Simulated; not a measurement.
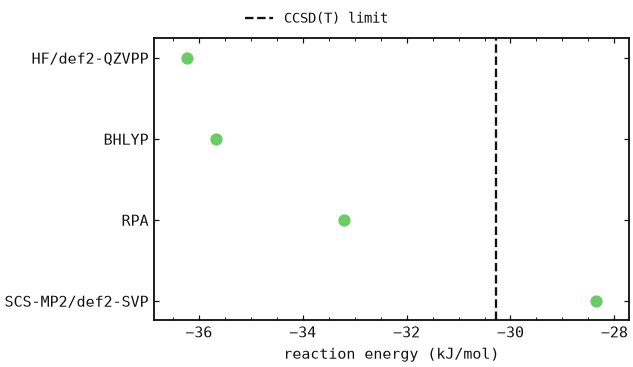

Electronic reaction energy of SiNH₂Cl (N[Si]Cl) [singlet] + H₂O (O) → SiHOCl (O[Si]Cl) [singlet] + NH₃ (N) (SMILES in brackets) at several levels (functionals in def2-TZVPP unless a basis is named), isolated molecules at PBE0-D4 triple-zeta geometries, minima by their frequencies, no zero-point or thermal terms. The line is frozen-core CCSD(T) at the basis limit (scheme: direct). RPA holds a correlation term that converges slowly with the basis, so part of the distance to the limit is basis error. The distance of SCS-MP2/def2-SVP to the limit includes basis error.

Q: Which level comes closest to the line (CCSD(T) limit), and which misses most?

A: Closest SCS-MP2/def2-SVP (−28.4 kJ/mol), against −30.3 kJ/mol; farthest HF/def2-QZVPP (−36.2 kJ/mol).

Q: What range do the values span, the line included?

A: From −36.2 kJ/mol (HF/def2-QZVPP) to −28.4 kJ/mol (SCS-MP2/def2-SVP).
